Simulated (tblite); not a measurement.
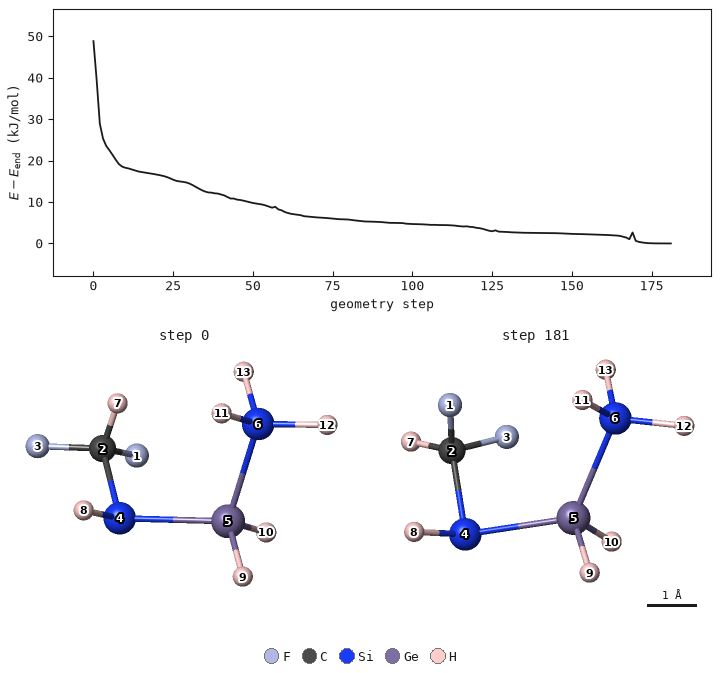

First and last geometry of a relaxation of CH$_{7}$F$_{2}$GeSi$_{2}$ (multiplicity 2), with the history of the run. A ball-and-stick model, seen at a tilt.

These are results of GFN2-xTB geometry optimisation, gas phase (tblite), not measurements. 

Q: Read the history and describe the run.

A: It converged. The energy falls by 48.9 kJ/mol in 181 geometry steps. The atom that moves furthest after the best rigid fit is F1 (2.67 Å). Largest moves by element: F 2.67 Å, H 1.77 Å, Si 0.38 Å, C 0.18 Å, Ge 0.16 Å. Among the contacts that change: C2–Si4 1.866 → 1.952 Å, Ge5–Si6 2.306 → 2.364 Å, Si4–Ge5 2.306 → 2.353 Å, Ge5–H10 1.553 → 1.522 Å. Bond angles that change, for instance: Si4–Ge5–Si6 108.9° → 124.1°, C2–Si4–Ge5 109.5° → 96.8°, Si4–C2–H7 109.0° → 121.5°. Among other motions, groups turn about C2–Si4 by about 135°.

```csv
step,"E − E(0), kJ/mol"
0,0.00
1,-9.33
2,-19.96
3,-23.53
4,-25.30
5,-26.35
6,-27.48
7,-28.65
8,-29.70
9,-30.30
10,-30.57
19,-32.10
28,-33.97
37,-36.58
46,-38.35
55,-39.94
64,-41.93
73,-42.71
82,-43.29
91,-43.74
100,-44.16
109,-44.40
118,-44.84
127,-45.99
136,-46.29
145,-46.37
154,-46.62
163,-46.87
172,-48.61
181,-48.85
```

Timing: the GFN2-xTB geometry optimisation behind this (13 atoms in its input) took 1.4 s (wall time) on one thread of Arm Neoverse V1, with a peak memory of 0.18 GiB. The host was shared with other jobs, which can slow a run.
